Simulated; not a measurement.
# GaN/AlN: band offsets and transmission through a thin layer, part 3 of 6

Aim: the band alignment of GaN/AlN and what a thin layer of the second crystal passes. The lead is GaN zinc blende(111) and the layer set into it AlN zinc blende(111), on a common net of side 3.217 Å (+0.0 % and +3.4 % against typed lattice constants near PBE's). Layer spacings come from each crystal relaxed along the normal on that net, and the joins take bond lengths estimated from both crystals. The first steps treat the bulk crystals alone. A measured valence offset exists (0.60 eV, GaN higher) and is compared at the end.

PBE DFT, plane waves, PAW files (the session's first sound run).

So far. Step 3 (Band edges, strain -0.0001, crystal GaN zinc …): The searched edges give 1.54 eV, as on the mesh. Step 5 (Band edges, strain 0.034, crystal AlN zinc blende(111)): The searched edges give 3.05 eV, as on the mesh.

**6. Transmission through the layer, stack GaN 14 / AlN 2, barrier thickness 2.54 Å**

This step: PBE DFT, plane waves, PAW files; ballistic transmission by layer matching, the first crystal as both leads.

System of this step: GaN (14) / AlN (2). The cell holds 16 atoms: 8 N, 7 Ga and 1 Al. Cell: a = 3.217 Å, b = 3.217 Å, c = 20.979 Å, α = 85.6°, β = 94.4°, γ = 120.0°. Regions: 0: GaN, 14 atoms (7 N and 7 Ga); 1: AlN, 2 atoms (1 N and 1 Al). The structure's axis is c.

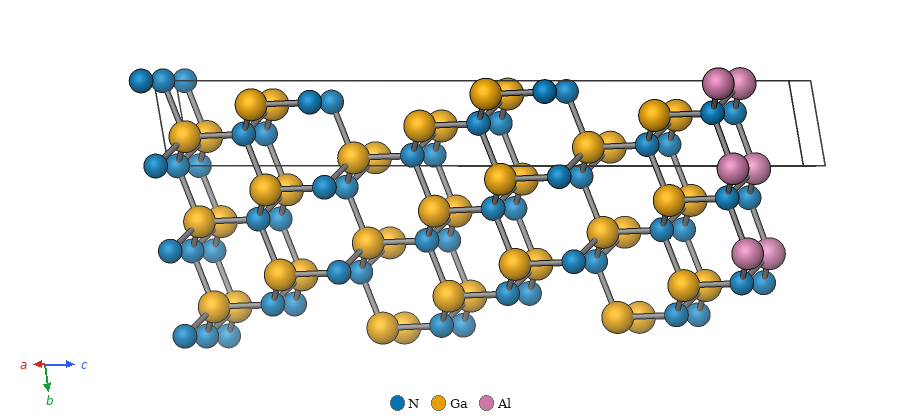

The cell of this step (nitrogen blue, gallium orange, aluminium pink). Bonds to atoms that aren't drawn are left out. 2×3×1 cells are drawn. Some periodic images of atoms are drawn too.

The layer is set into the first crystal, whose middle serves as both leads. T(E) is solved over a window about the lead's gap, at the wavevectors (0, 0).

input.yaml

```yaml
crystal:
  lattice:
    - [3.217, 0.0, 0.0]
    - [-1.6085, 2.786003724, 0.0]
    - [-1.6085, 0.928667908, 20.8962904422]
  atoms:
    - { symbol: "N", position: [0.0, 0.0, 0.0] }
    - { symbol: Ga, position: [0.3438001048, 0.6561998952, 0.0314003143] }
    - { symbol: "N", position: [0.3752237443, 0.6247762557, 0.1256712329] }
    - { symbol: Ga, position: [0.7190238491, 0.2809761509, 0.1570715472] }
    - { symbol: "N", position: [0.7504474886, 0.2495525114, 0.2513424658] }
    - { symbol: Ga, position: [0.0942475934, -0.0942475934, 0.2827427802] }
    - { symbol: "N", position: [0.1256712329, -0.1256712329, 0.3770136988] }
    - { symbol: Ga, position: [0.4694713377, 0.5305286623, 0.4084140131] }
    - { symbol: "N", position: [0.5008949772, 0.4991050228, 0.5026849317] }
    - { symbol: Ga, position: [0.844695082, 0.155304918, 0.534085246] }
    - { symbol: "N", position: [0.8761187215, 0.1238812785, 0.6283561646] }
    - { symbol: Ga, position: [0.2199188263, -0.2199188263, 0.6597564789] }
    - { symbol: "N", position: [0.2513424658, -0.2513424658, 0.7540273975] }
    - { symbol: Ga, position: [0.5951425706, 0.4048574294, 0.7854277118] }
    - { symbol: "N", position: [0.6261802204, 0.3738197796, 0.8785406611] }
    - { symbol: Al, position: [0.9691218682, 0.0308781318, 0.9073656045] }
kpoints:
  mp_grid: { grid: [12, 12, 1] }
scf:
  occupations: { method: fixed }
  max_iter: 120
hamiltonian:
  xc: pbe
output:
  eigenvalues: true
  transmission:
    leads: [[6, 8]]
    kpoints: [[0.0, 0.0]]
    e_range: [-1.5, 3.5]
    de: 0.06
  write_potential: true
  write_density: true
  volumetric_format: npy
```

On the command line:

```
$ dft run input.yaml --threads 4 --pin off --max-ram 16384MiB --backend cpu --events-out ev --progress --plain --runs-dir out
```

Numbers of over 12 decimals in the logs are rounded to 6 here.

The log of the run:

```text
Warning: crystal.symmetry: narrowed to the stabiliser of the k-point mesh — unitary ops 6 → 2; excluded 4 operations that carry a point of the 12×12×1 mesh (shift [0, 0, 0]) off the mesh (the run samples exactly the mesh kpoints.mp_grid names, as under crystal.symmetry.detect: false, and its converged state has the mesh's symmetry, not the crystal's; ε∞, the Born charges and the force constants of a linear response (`dielectric:` by the response, `phonons.method: dfpt`) are averaged over those of the crystal's operations that the state keeps within a tolerance, where `mesh_tensors`, `unaveraged_element` or `gamma_mean_max_change_ev_ang2` stands beside them; [rest of the remark cut]
[...]
Crystal: 16 atoms, lattice volume = 187.285 Å³
Basis set: ecut = 420 eV, 3729 PW (Γ)
Bands: 83, of which v1, the nominal top of the filled ones, is band 67 counted from 1 (66 counted from 0)
Symmetry: 2 space group operations
k-points: 43 of 144 (time reversal used)
[...]
SCF iter   1: F=—  HF=-30099.488759 eV  |F-HF|=—  |Δ(HF+E_count)|=         —  Δρ=8.99e-4  dr2=4.08e-3  ethr=1.77e-3  ⟨swp⟩=4.8  Hψ=11166  notcnv=0  defer=566
[...]
SCF iter   7: F=-30099.489461 eV  HF=-30099.489461 eV  |F-HF|=2.88e-9  |Δ(HF+E_count)|=   3.36e-7  Δρ=5.18e-6  dr2=4.71e-8  ethr=7.46e-11  ⟨swp⟩=12.4  Hψ=15013  notcnv=0
SCF 1 converged in 7 iterations: F = -30099.489461 eV  dr2 = 4.71e-8
[...]
transmission: 4 of 27 steps passed
transmission: 8 of 27 steps passed
[...]
transmission: 27 of 27 steps passed
SCF converged after 7 iterations
Free energy (F): -30099.489461 eV
[...]
Internal energy: -30099.489461 eV  (E = F + TS)
E sigma→0 (E₀):  -30099.489461 eV
Fermi energy:    8.944764 eV
[...]
--- Band table (eV; the first three rows and the last of 43) ---
  k-point 0: bands = [... 63 lower, 8.8174, 8.9010, 8.9448, 8.9448, 10.6194, 11.6968, 11.8232, 12.8780, ... 12 higher]
  k-point 1: bands = [... 63 lower, 8.5848, 8.7739, 8.8398, 8.8781, 11.2348, 12.0247, 12.1924, 13.1959, ... 12 higher]
  k-point 2: bands = [... 63 lower, 8.4127, 8.5496, 8.6418, 8.7151, 12.1923, 12.6096, 12.9045, 13.7230, ... 12 higher]
  k-point 42: bands = [... 63 lower, 7.6641, 7.7569, 8.0079, 8.0080, 12.1486, 12.8470, 13.0148, 13.5244, ... 12 higher]
--- Transmission ---
  basis      : 85 plane waves across, 27 finite elements along
  points     : 1, as listed
  energies   : 84 from -1.500000 to 3.480000 eV about the Fermi level, 0.060000 eV apart; the leads are filled to 0.837329 eV, and channels, transmission and decay are at 0.840000 eV
  crystal 0  : N1Ga1, at the sites [6, 8], period 2.6261 Å, over 18.38 Å; its Hamiltonian steps by up to 8.6 meV
    offset         : up to 0.0000 Å between an atom of the period and one for which it stands
    channels       : 0.000000e0 a spin
    conductance    : none, the energies end too early or step too widely for 300 K: set another output.transmission.e_range or a lower de, or, where they end at an eighth of basis.ecutwfc, a higher one
    slowest decay  : 0.1149 /Å at (0.0000, 0.0000)
  junction   : crystal 0 to crystal 0, 9.19 to 27.46 Å
    transmission   : 0.000000e0 a spin
[...]
```

It took 11 s on 4 threads of AMD EPYC 9R14 (Zen 4), shared host; peak memory 0.93 GiB; 44 s of CPU time.

A gap read on the k-mesh alone can miss the band edges.

This step gave:

| Property | Result |
| --- | --- |
| free energy | -30099.4895 eV |
| Fermi energy | 8.945 eV |
| gap on the k-mesh | 1.675 eV |
| potential step in the lower lead | 8.6 meV |
| slowest decay in the lead, at its filling level | 0.1149 Å⁻¹ |

One spin. Table of transmission, mean over the listed wavevectors by energy, zero at the highest filled level on the SCF mesh:

```tsv
energy (eV)	transmission, mean over the listed wavevectors
-1.5000	0.859
-1.2600	0.861
-1.0200	0.861
-0.7800	1.10
-0.6000	1.19
-0.4800	1.17
-0.2400	1.02
0.0000	0.548
0.2400	0
0.4800	0
0.7200	0
1.0200	0
1.2600	0
1.5000	0
1.7400	0.708
1.9800	0.832
2.2200	0.876
2.5200	0.906
2.7600	0.921
3.0000	0.932
3.2400	0.937
```

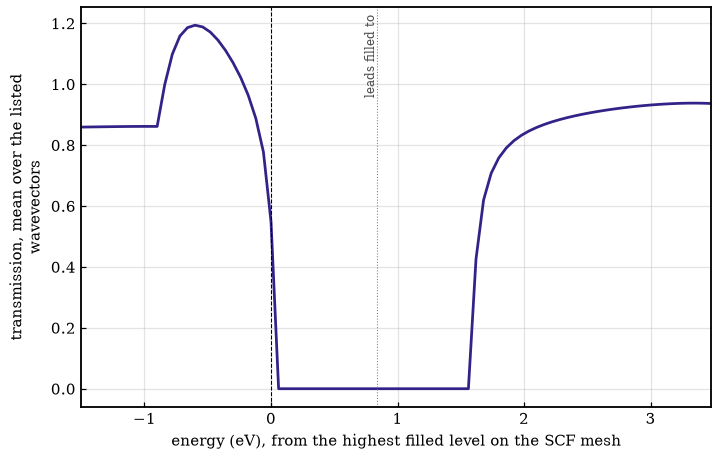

Transmission, mean over the listed wavevectors against energy.

Lower lead, k parallel (0, 0); values up to 1.5 1/Å, a degenerate pair printed once or twice; energies at which all values exceed this have no row. The Im kz of the slowest decaying states by energy, zero at the highest filled level on the SCF mesh:

```tsv
energy (eV)	decay 1 (Å⁻¹)	decay 2 (Å⁻¹)	decay 3 (Å⁻¹)	decay 4 (Å⁻¹)
-1.500	0.615	-	-	-
-1.020	0.291	-	-	-
-0.480	-	-	-	-
0.000	-	-	-	-
0.480	0.103	0.441	1.46	1.49
1.020	0.111	0.596	1.39	1.46
1.500	0.0514	0.674	1.33	1.42
1.980	0.725	1.25	1.39	-
2.520	0.762	1.15	1.35	-
3.000	0.783	1.05	1.32	-
```

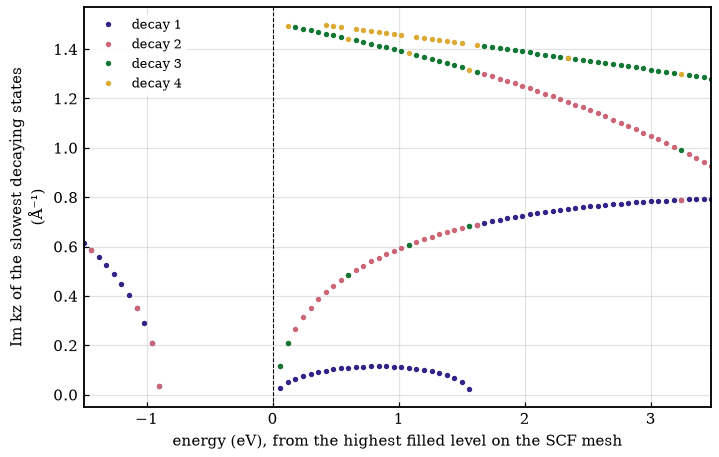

Im kz of the slowest decaying states against energy.

Lower lead, k parallel (0, 0). Re kz of states that move upwards against energy, zero at the highest filled level on the SCF mesh:

```tsv
energy (eV)	channel 1 (Å⁻¹)	channel 2 (Å⁻¹)	channel 3 (Å⁻¹)
-1.500	-0.300	-	-
-1.020	-0.231	-	-
-0.480	-0.609	-0.609	-0.147
0.000	-0.138	-0.138	-0.0352
0.480	-	-	-
1.020	-	-	-
1.500	-	-	-
1.980	0.141	-	-
2.520	0.252	-	-
3.000	0.353	-	-
```

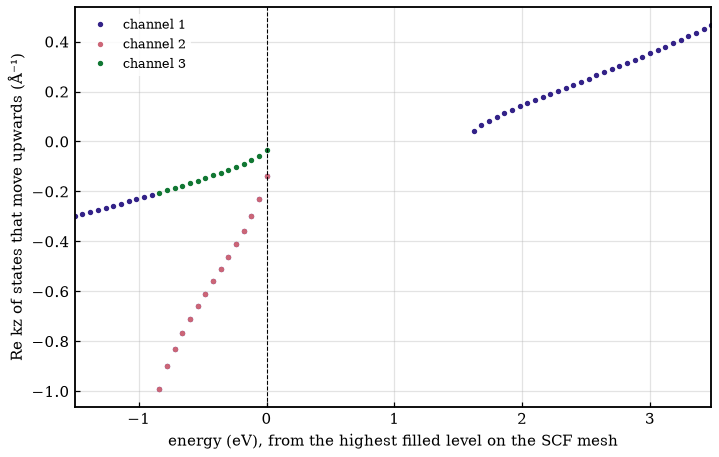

Re kz of states that move upwards against energy.

At the listed wavevectors the lead's channels close after -0.00 eV and open again at +1.62 eV (grid energies). At +1.82 eV, 0.2 eV over the upper of these grid energies, the mean transmission is 0.77, and at -0.20 eV it is 0.98. In the worse lead the potential repeats within 8.6 meV, which the program lets pass.

**7. T(E) of the stack, stack GaN 14 / AlN 4, barrier thickness 5.05 Å**

System of this step: GaN (14) / AlN (4). The cell holds 18 atoms: 9 N, 7 Ga and 2 Al. Cell: a = 3.217 Å, b = 3.217 Å, c = 23.410 Å, α = 90.0°, β = 90.0°, γ = 120.0°. Regions: 0: GaN, 14 atoms (7 N and 7 Ga); 1: AlN, 4 atoms (2 N and 2 Al). The structure's axis is c.

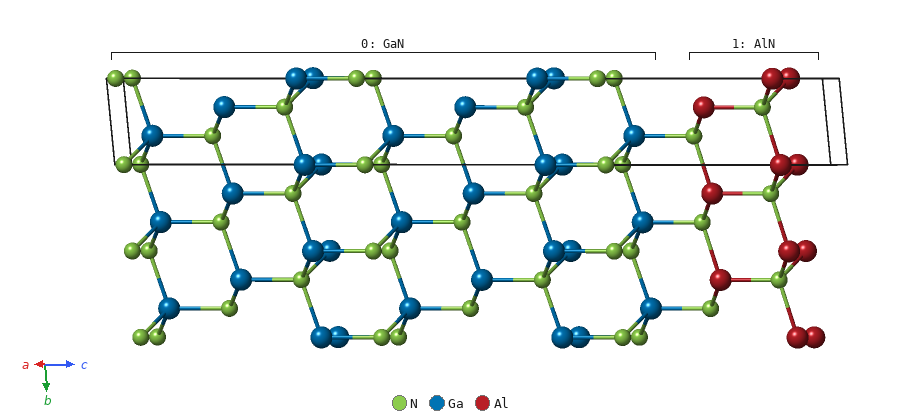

The cell of this step (nitrogen green, gallium blue, aluminium red). Bonds to atoms that aren't drawn are left out. 1×3×1 cells are drawn. Some periodic images of atoms are drawn too.

A thicker layer on the same net, with the same lead.

input.yaml

```yaml
crystal:
  lattice:
    - [3.217, 0.0, 0.0]
    - [-1.6085, 2.786003724, 0.0]
    - [0.0, 0.0, 23.4101428015]
  atoms:
    - { symbol: "N", position: [0.0, 0.0, 0.0] }
    - { symbol: Ga, position: [0.3333333333, 0.6666666667, 0.028028453] }
    - { symbol: "N", position: [0.3333333333, 0.6666666667, 0.1121762736] }
    - { symbol: Ga, position: [0.6666666667, 0.3333333333, 0.1402047266] }
    - { symbol: "N", position: [0.6666666667, 0.3333333333, 0.2243525471] }
    - { symbol: Ga, position: [0.0, 0.0, 0.2523810002] }
    - { symbol: "N", position: [0.0, 0.0, 0.3365288207] }
    - { symbol: Ga, position: [0.3333333333, 0.6666666667, 0.3645572737] }
    - { symbol: "N", position: [0.3333333333, 0.6666666667, 0.4487050943] }
    - { symbol: Ga, position: [0.6666666667, 0.3333333333, 0.4767335473] }
    - { symbol: "N", position: [0.6666666667, 0.3333333333, 0.5608813679] }
    - { symbol: Ga, position: [0.0, 0.0, 0.5889098209] }
    - { symbol: "N", position: [0.0, 0.0, 0.6730576414] }
    - { symbol: Ga, position: [0.3333333333, 0.6666666667, 0.7010860945] }
    - { symbol: "N", position: [0.3333333333, 0.6666666667, 0.784200292] }
    - { symbol: Al, position: [0.6666666667, 0.3333333333, 0.8099299252] }
    - { symbol: "N", position: [0.6666666667, 0.3333333333, 0.8915833345] }
    - { symbol: Al, position: [0.0, 0.0, 0.9173129677] }
kpoints:
  mp_grid: { grid: [12, 12, 1] }
scf:
  occupations: { method: fixed }
  max_iter: 120
hamiltonian:
  xc: pbe
output:
  eigenvalues: true
  transmission:
    leads: [[6, 8]]
    kpoints: [[0.0, 0.0]]
    e_range: [-1.5, 3.5]
    de: 0.06
  write_potential: true
  write_density: true
  volumetric_format: npy
  elf: true
```

The log of the run:

```text
[...]
Crystal: 18 atoms, lattice volume = 209.815 Å³
Basis set: ecut = 420 eV, 4171 PW (Γ)
Bands: 89, of which v1, the nominal top of the filled ones, is band 71 counted from 1 (70 counted from 0)
Symmetry: 6 space group operations
[...]
k-points: 19 of 144 (time reversal used)
[...]
SCF iter   1: F=—  HF=-31023.636823 eV  |F-HF|=—  |Δ(HF+E_count)|=         —  Δρ=9.73e-4  dr2=1.17e-2  ethr=1.77e-3  ⟨swp⟩=4.7  Hψ=5359  notcnv=0  defer=289
[...]
SCF iter   7: F=-31023.635667 eV  HF=-31023.635667 eV  |F-HF|=3.86e-8  |Δ(HF+E_count)|=   4.25e-7  Δρ=6.46e-6  dr2=8.29e-8  ethr=7.04e-11  ⟨swp⟩=13.7  Hψ=8077  notcnv=0
SCF 1 converged in 7 iterations: F = -31023.635667 eV  dr2 = 8.29e-8
[...]
transmission: 4 of 30 steps passed
transmission: 8 of 30 steps passed
[...]
transmission: 30 of 30 steps passed
SCF converged after 7 iterations
Free energy (F): -31023.635667 eV
[...]
Internal energy: -31023.635667 eV  (E = F + TS)
E sigma→0 (E₀):  -31023.635667 eV
Fermi energy:    8.748667 eV
[...]
--- Band table (eV; the first three rows and the last of 19) ---
  k-point 0: bands = [... 67 lower, 8.6280, 8.6558, 8.7487, 8.7487, 10.4831, 11.3605, 11.5864, 12.5330, ... 14 higher]
  k-point 1: bands = [... 67 lower, 8.3876, 8.5639, 8.6123, 8.6876, 11.0746, 11.7264, 11.9519, 12.8479, ... 14 higher]
  k-point 2: bands = [... 67 lower, 8.1884, 8.3666, 8.4388, 8.5156, 12.0021, 12.3896, 12.6723, 13.3599, ... 14 higher]
  k-point 18: bands = [... 67 lower, 6.6601, 7.0077, 7.0115, 7.0265, 13.9558, 14.1548, 14.3513, 14.6734, ... 14 higher]
--- Transmission ---
  basis      : 85 plane waves across, 30 finite elements along
  points     : 1, as listed
[...]
channels       : 0.000000e0 a spin
[...]
slowest decay  : 0.1149 /Å at (0.0000, 0.0000)
  junction   : crystal 0 to crystal 0, 9.19 to 29.98 Å
    transmission   : 0.000000e0 a spin
[...]
```

Wall time 7.3 s (4 threads); peak memory 0.87 GiB; 28 s of CPU time.

Numbers from this step:

```yaml
free_energy: -31023.6357 eV
fermi_energy: 8.749 eV
gap_on_the_k_mesh: 1.734 eV
potential_step_in_the_lower_lead: 17.4 meV
```

One spin. Transmission, mean over the listed wavevectors against energy, zero at the highest filled level on the SCF mesh:

```tsv
energy (eV)	transmission, mean over the listed wavevectors
-1.5000	0.717
-1.2600	0.688
-1.0200	0.661
-0.7800	0.654
-0.4800	0.605
-0.2400	0.521
0.0000	0.194
0.2400	0
0.4800	0
0.7200	0
1.0200	0
1.2600	0
1.5000	0
1.7400	0.313
1.9800	0.488
2.2200	0.587
2.5200	0.677
2.7600	0.734
3.0000	0.778
3.2400	0.808
```

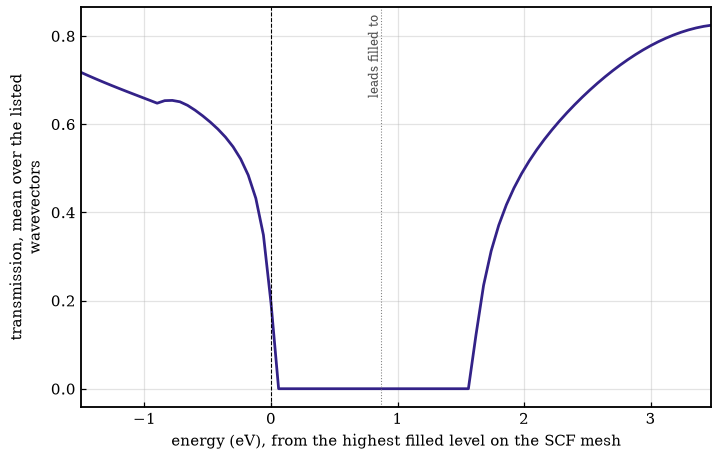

Transmission, mean over the listed wavevectors, plotted against energy.

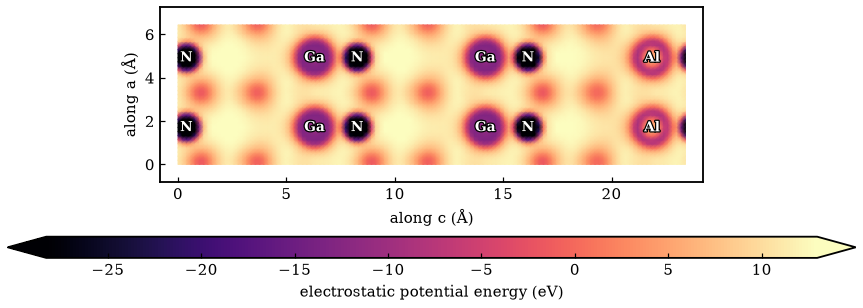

Electrostatic potential energy in the ca plane at fractional y = 0.000, with atoms of N and Ga and Al within 0.2 Å of it. With pseudopotentials it is smooth inside the atoms' cores, unlike the true potential. The map starts off the cell's origin, so that atoms lie inside it.

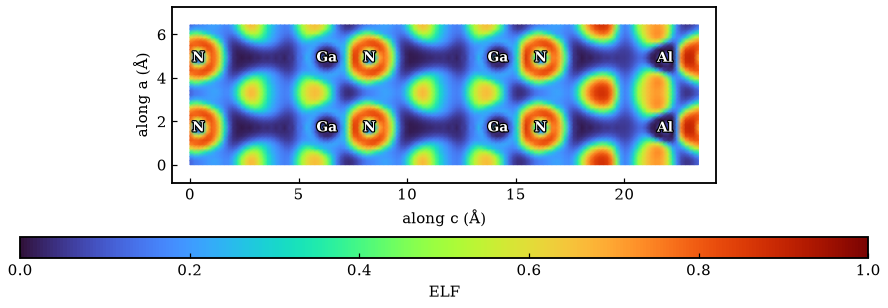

ELF in the ca plane at fractional y = 0.000, with atoms of N and Ga and Al within 0.2 Å of it. It is the smooth field of the valence electrons, not physical close to the nuclei. The map starts off the cell's origin, so that atoms lie inside it.

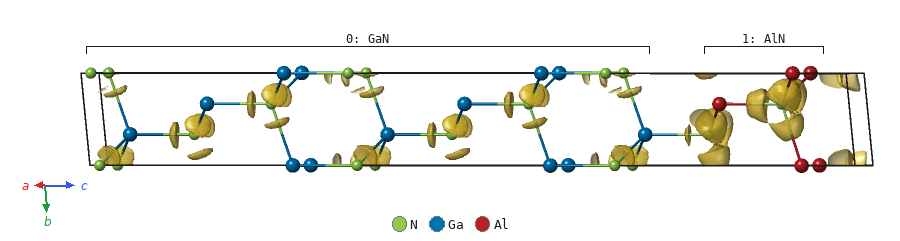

Surface of ELF = 0.82. Bonds to atoms that aren't drawn are left out.

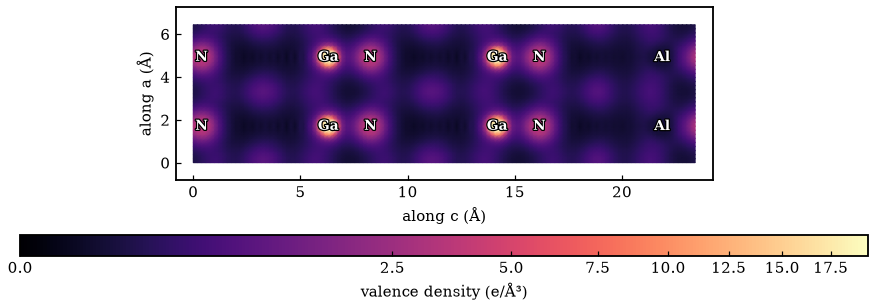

Valence density in the ca plane at fractional y = 0.000, with atoms of N and Ga and Al within 0.2 Å of it. It is the smooth field of the valence electrons, not physical close to the nuclei. The map starts off the cell's origin, so that atoms lie inside it. The colour scale is stretched toward low values.

At the listed wavevectors the lead's channels close after -0.00 eV and open again at +1.62 eV (grid energies). At +1.82 eV, 0.2 eV over the upper of these grid energies, the mean transmission is 0.39, and at -0.20 eV it is 0.50. In the worse lead the potential repeats within 17 meV, which the program lets pass.

(Part 3 of 6 ends here.)

[Logs are printed without paths, hosts, clocks, repeated set-up lines and the standing remarks that a program may print on its own settings, such as how far it seeks lower states.]

[Hosts, paths, dates, database ids (printed as entryN), source tags and the programs' standing remarks are cut or masked in the printed files.]
